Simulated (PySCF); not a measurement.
# Excited-state calculation of C$_{6}$H$_{12}$P$_{2}$

The run: excited-state calculation of C$_{6}$H$_{12}$P$_{2}$, SMILES C#CP(P)C(C)(C)C. Method and program: TDDFT CAM-B3LYP/def2-SVPD, vertical, IEF-PCM acetonitrile (non-equilibrium linear response), core orbitals frozen in the response (PySCF 2.14.0).

The geometry comes from this level: PBE0-D3(BJ)/def2-SVP. It belongs to a series of runs on one base structure; here: solvent acetonitrile.

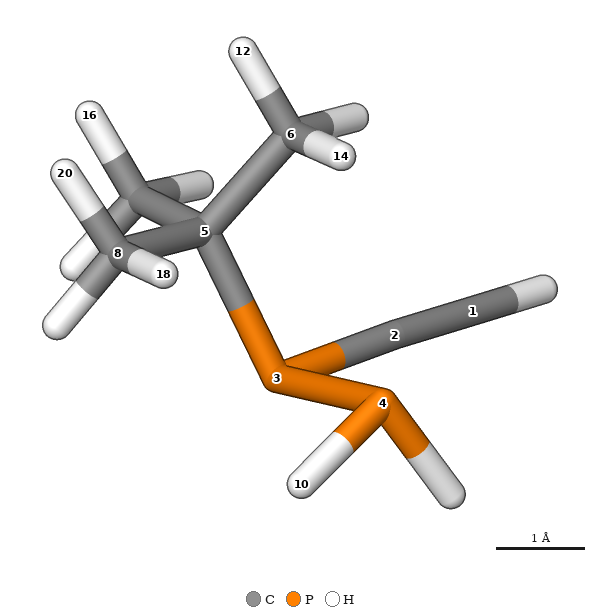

The structure (stick view, seen at a tilt; atoms are numbered from 1 in the order of the input).

## Input file
```
{"job": {"kind": "uv", "xc": "CAM-B3LYP", "basis": "def2-SVPD", "solvent": "acetonitrile", "nstates": 6, "ntriplets": 0}, "charge": 0, "multiplicity": 1}
C      2.423723     1.975982     1.730507
C      1.896268     1.660156     0.679592
P      1.144878     1.344920    -0.890729
P      2.374149    -0.463532    -1.402624
C     -0.482162     0.525093    -0.352250
C     -0.310656    -0.538052     0.724904
C     -1.369520     1.662052     0.157265
C     -1.079051    -0.083685    -1.621767
H      2.890515     2.249313     2.659441
H      2.194709    -0.312685    -2.814437
H      3.584071     0.294139    -1.409786
H     -1.292647    -0.971407     0.980182
H      0.123129    -0.111397     1.641264
H      0.342898    -1.357124     0.388073
H     -1.515764     2.439295    -0.608997
H     -2.360916     1.266044     0.434253
H     -0.935802     2.137629     1.050543
H     -0.473336    -0.925840    -1.994493
H     -1.170205     0.660848    -2.428940
H     -2.087449    -0.475406    -1.409636
```

The first line tells a small driver script what to run in PySCF; the rest is the geometry in Å.

Command:
```bash
OMP_NUM_THREADS=1 python <driver script> task.json out
```

## What the program printed
```
coarse grid: 17208 points
cycle   1  E = -917.8356647799  dE =  6.863e-01  |g| = 3.535e-01  |ddm| = 1.026e+01
cycle   2  E = -917.8575299377  dE = -2.187e-02  |g| = 2.513e-01  |ddm| = 1.590e+00
cycle   3  E = -917.8741666772  dE = -1.664e-02  |g| = 3.514e-02  |ddm| = 7.012e-01
cycle   4  E = -917.8745793633  dE = -4.127e-04  |g| = 1.114e-02  |ddm| = 1.687e-01
cycle   5  E = -917.8746122775  dE = -3.291e-05  |g| = 4.926e-03  |ddm| = 4.077e-02
cycle   6  E = -917.8746190989  dE = -6.821e-06  |g| = 1.372e-03  |ddm| = 1.556e-02
final grid: 155568 points
cycle   7  E = -918.0025430557  dE = -3.864e-05  |g| = 3.591e-03  |ddm| = 1.728e-01
cycle   8  E = -918.0025422967  dE =  7.590e-07  |g| = 4.109e-03  |ddm| = 3.037e-02
cycle   9  E = -918.0025464974  dE = -4.201e-06  |g| = 7.222e-04  |ddm| = 1.039e-02
cycle  10  E = -918.0025466155  dE = -1.181e-07  |g| = 2.095e-04  |ddm| = 1.917e-03
cycle  11  E = -918.0025466276  dE = -1.202e-08  |g| = 5.901e-05  |ddm| = 8.088e-04
cycle  12  E = -918.0025466285  dE = -9.775e-10  |g| = 1.241e-05  |ddm| = 1.651e-04
```

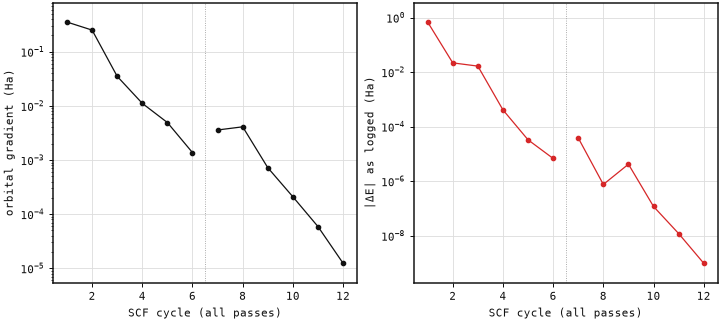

Convergence of the self-consistent field: orbital gradient and size of the energy change against the SCF cycle. The dotted line marks the change from a coarse to the final integration grid. The first 6 cycles use a coarse grid, the final grid takes over at cycle 7, and the field converges after 12 cycles in all.

```
converged SCF energy = -918.0025466285

Static polarisability (au): isotropic 185.332, principal 157.457 190.880 207.660

Singlet excitations
state   eV       nm        f      main configurations
  1   4.8954    253.3   0.11261   H->L 0.86
  2   5.4967    225.6   0.07557   H->L+1 0.66, H->L+2 0.10
  3   5.8714    211.2   0.07931   H->L+2 0.39, H->L+3 0.21, H->L+1 0.15
  4   6.1100    202.9   0.01950   H->L+3 0.39, H-1->L 0.23, H-1->L+1 0.09
  5   6.2080    199.7   0.07740   H->L+3 0.26, H->L+2 0.23, H-1->L 0.20
  6   6.4083    193.5   0.00703   H-1->L+1 0.33, H-2->L 0.27
```

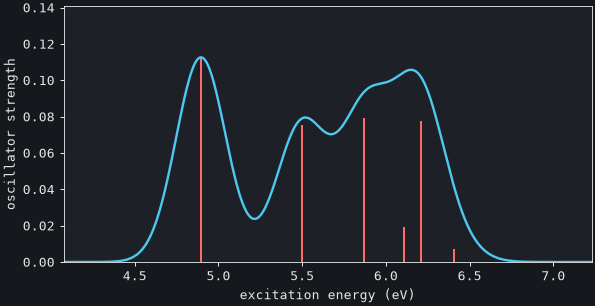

Computed excitations as sticks (degenerate states added up, dark ones marked on the axis), with a Gaussian envelope of 0.35 eV full width at half maximum, scaled to the tallest. Of the 6 states the lowest lies at 4.90 eV (f = 0.113); the strongest line is at 4.90 eV, or 253 nm (f = 0.113).

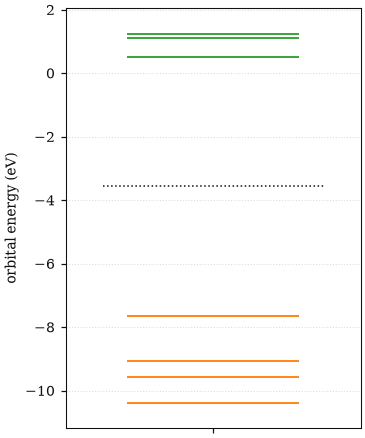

Orbital energies near the frontier; the dotted line parts filled from empty levels, and levels within 0.02 eV of each other stand side by side. Highest filled −7.65 eV, lowest empty 0.52 eV, 8.17 eV apart.

## Results in brief

```tsv
quantity	value
outcome	converged
total energy	−918.002547 hartree
HOMO	−7.65 eV
LUMO	0.52 eV
dipole moment	1.17 D
mean polarisability	185.33 a.u.
lowest excitation	4.90 eV
hardware	1 CPU thread, shared host
wall time	76 s
peak memory	1.5 GiB
```

Hardware used: one thread of Arm Neoverse V2. The machine was shared with other jobs.
